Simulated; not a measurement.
# Charge states of Ga_C in C

Ga on a C site (Ga_C) in C (Fd3̄m), in a supercell of 128 atoms, by PBEsol. Formation energies are given with chemical potentials of the pure elements. The solid line is the lowest formation energy, dotted lines continue each charge state, and the slope is the charge.

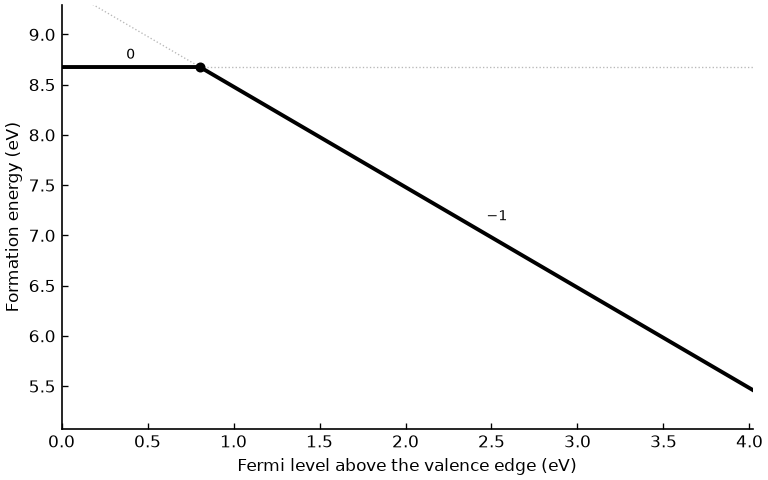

As the Fermi level rises through the gap, the lowest state goes 0 → −1. The transition level is ε(0/−1) = 0.80 eV, counted from the valence edge.

Charge states from +1 to −2 were run. In charge states +1 and −2 carriers would sit in a band of the host, so they are left out. The corrections for finite cell size reach 0.19 eV. The gap of 4.02 eV is that of PBEsol, which is as a rule too small; with a hybrid functional levels can move by an eV or more too. The chemical potential of Ga is that of the pure element; where a compound with the host's elements holds it more firmly, the true limit is lower, which raises all these energies alike and leaves the levels alone.

Values given without a source come from calculations.

Wall times in the study that this comes from, which may hold more runs than are used here, all on 4 threads of Arm Neoverse V1, shared host:

| run | level | formula | atoms | charge | k-mesh | cutoff | runs | wall time |
| --- | --- | --- | --- | --- | --- | --- | --- | --- |
| relaxation of atoms | PBEsol, spin-polarised | GaC127 | 128 | -2 | 1×1×1 | 420 eV | 1 | 4 min |
| relaxation of atoms | PBEsol | GaC127 | 128 | -1 | 1×1×1 | 420 eV | 1 | 98 s |
| relaxation of atoms | PBEsol, spin-polarised | GaC127 | 128 | 0 | 1×1×1 | 420 eV | 1 | 7.5 min |
| relaxation of atoms | PBEsol | GaC127 | 128 | +1 | 1×1×1 | 420 eV | 1 | 4.4 min |
| relaxation of atoms | PBEsol, spin-polarised | GaC127 | 128 | +1 | 1×1×1 | 420 eV | 1 | 4.3 min |
| relaxation of atoms and bands | PBEsol | C | 2 | 0 | 4×4×4 | 420 eV | 1 | 0.67 s |
| SCF and fields at the nuclei, from a saved state | PBEsol, spin-polarised | GaC127 | 128 | -2 | 2×2×2 | 420 eV | 1 | 5.4 min |
| SCF, from a saved state | PBEsol, spin-polarised | GaC127 | 128 | 0 | 2×2×2 | 420 eV | 4 | 4.3 to 5.4 min each |
| SCF, from a saved state | PBEsol | GaC127 | 128 | -1 | 2×2×2 | 420 eV | 1 | 2.5 min |
| SCF and fields at the nuclei, from a saved state | PBEsol, spin-polarised | GaC127 | 128 | 0 | 2×2×2 | 420 eV | 1 | 5.2 min |
| SCF, from a saved state | PBEsol | GaC127 | 128 | +1 | 2×2×2 | 420 eV | 1 | 2.6 min |
| SCF and fields at the nuclei, from a saved state | PBEsol, spin-polarised | GaC127 | 128 | +1 | 2×2×2 | 420 eV | 1 | 5.1 min |
| SCF and bands | PBEsol | C | 2 | 0 | 8×8×8 | 420 eV | 1 | 0.65 s |
| place-levels (post-processing) | PBEsol | GaC127 | 128 | 0 | – | – | 1 | 0.94 s |

Each time is that of one step. Some steps read the files of earlier runs, which need not all be listed here.
